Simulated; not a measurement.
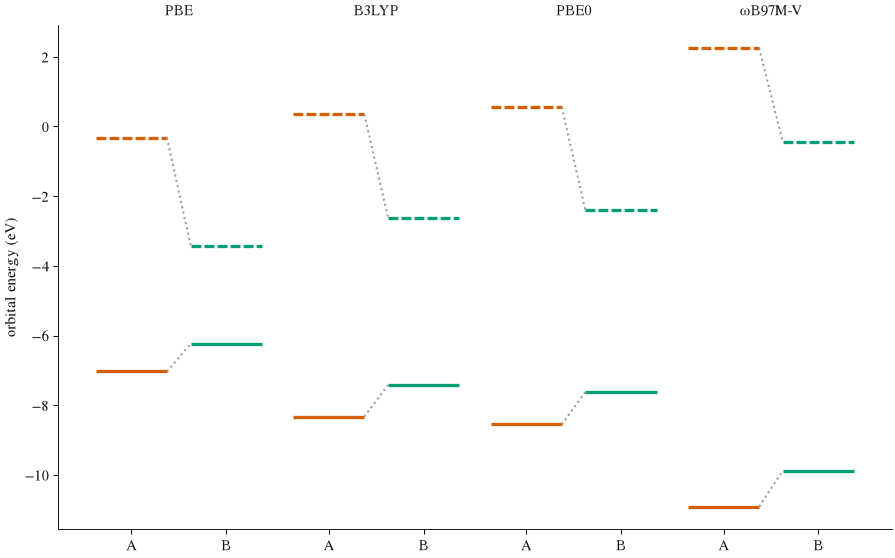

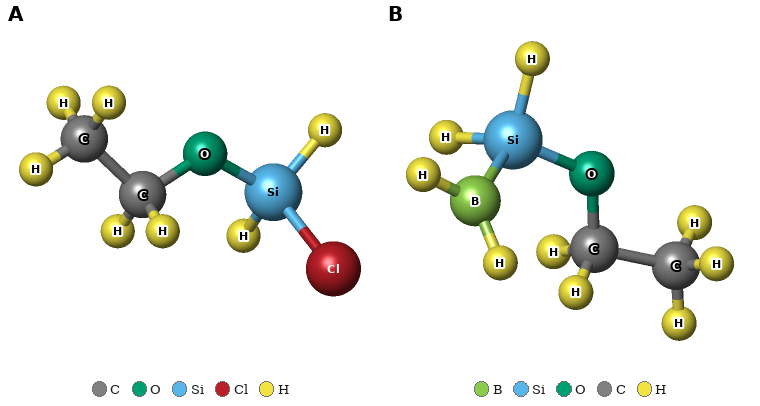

One change: A, C₂H₇ClOSi (SMILES CCO[SiH2]Cl), becomes B, C₂H₉BOSi (SMILES B[SiH2]OCC). Cl on Si is replaced by BH₂. HOMO (solid) and LUMO (dashed) computed in def2-TZVPP at PBE0-D4/def2-TZVP geometries, both minima by their frequencies, gas phase. Empty levels above zero depend strongly on the basis.

### What does the change do to HOMO and LUMO?

PBE: the HOMO rises by 0.80 eV, the LUMO falls by 3.09 eV, and the separation goes from 6.71 to 2.82 eV. B3LYP: the HOMO rises by 0.91 eV, the LUMO falls by 2.96 eV, and the separation goes from 8.68 to 4.81 eV. PBE0: the HOMO rises by 0.93 eV, the LUMO falls by 2.97 eV, and the separation goes from 9.11 to 5.21 eV. ωB97M-V: the HOMO rises by 1.03 eV, the LUMO falls by 2.70 eV, and the separation goes from 13.16 to 9.43 eV.

### Do the functionals agree on the effect?

They agree on the direction for both levels; the HOMO shift lies between 0.80 and 1.03 eV and the LUMO shift between −3.09 and −2.70 eV, while the separations themselves differ by up to 6.6 eV between functionals.

Note: one conformer of each flexible molecule.
